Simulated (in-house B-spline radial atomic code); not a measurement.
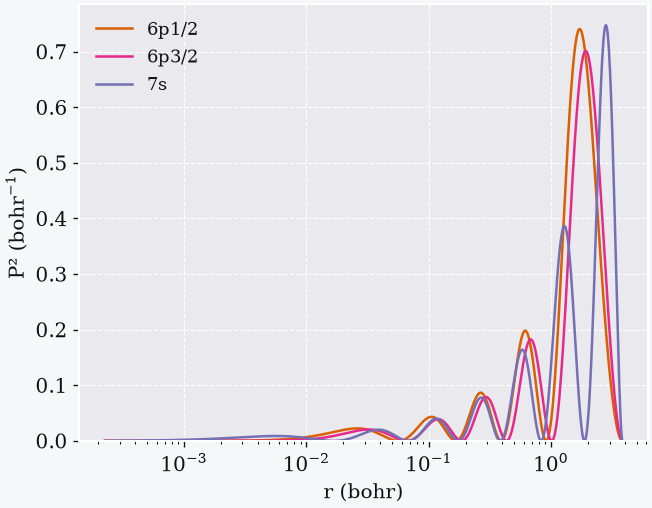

The neutral radium atom; electrons: [Rn] 7s2. It sits in a hard spherical wall of radius 3.84 bohr. Computed with an in-house B-spline radial code: Dirac-Coulomb LDA (Slater, VWN5), spherical fractional occupations, Fermi nucleus, hard spherical wall, basis-set limit.

The plot shows the radial probability densities P² (large components) of 6p1/2, 6p3/2 and 7s.

### Read the plot.

6p1/2: outer maximum at 1.71 bohr, ⟨r⟩ = 1.87 bohr, 4 nodes, eigenvalue −9.89 eV; 6p3/2: outer maximum at 1.92 bohr, ⟨r⟩ = 2.03 bohr, 4 nodes, eigenvalue −4.05 eV; 7s: outer maximum at 2.81 bohr, ⟨r⟩ = 2.41 bohr, 6 nodes, eigenvalue 23.1 eV.

Time and hardware: the calculation behind this took 0.81 s (wall time) on one thread (processor not recorded).
